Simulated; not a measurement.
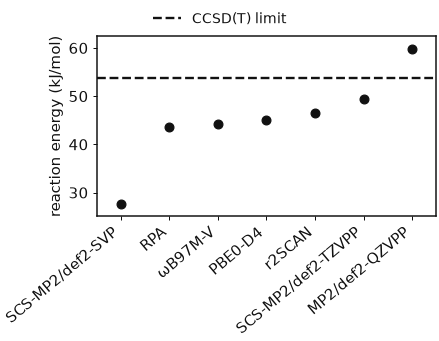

Electronic reaction energy of C₂H₆Mg (C[CH2][MgH]) + AlHOCl₂ ([OH][Al]([Cl])[Cl]) → C₂H₅AlCl₂O (CC[O][Al]([Cl])[Cl]) + MgH₂ ([MgH2]) (SMILES in brackets) at several levels (functionals in def2-TZVPP unless a basis is named), isolated molecules at PBE0-D4 triple-zeta geometries, minima by their frequencies, no zero-point or thermal terms. The line is frozen-core CCSD(T) at the basis limit (MP2 extrapolated from triple and quadruple zeta, plus CCSD(T) less MP2 in a smaller set). RPA holds a correlation term that converges slowly with the basis, so part of the distance to the limit is basis error. No dispersion term is added to r2SCAN. The distance of SCS-MP2/def2-SVP, SCS-MP2/def2-TZVPP and MP2/def2-QZVPP to the limit includes basis error. The limit lies 5.3 kJ/mol from CCSD(T)/def2-TZVPP, so the line itself is uncertain by a part of that.

Q: What range do the values span, the line included?

A: From 27.7 kJ/mol (SCS-MP2/def2-SVP) to 59.9 kJ/mol (MP2/def2-QZVPP).

Q: What do zero-point energy and temperature add?

A: Zero-point change −4.9 kJ/mol; at 298.15 K and 1 bar the CCSD(T) limit plus thermal terms gives an enthalpy of reaction of 49.9 and a free energy of 56.5 kJ/mol (harmonic PBE0-D4 modes, ideal gas).

Known limits of this run: outer-core shells are correlated without core-valence functions, which makes the correlated values less sure; one conformer of each flexible molecule.
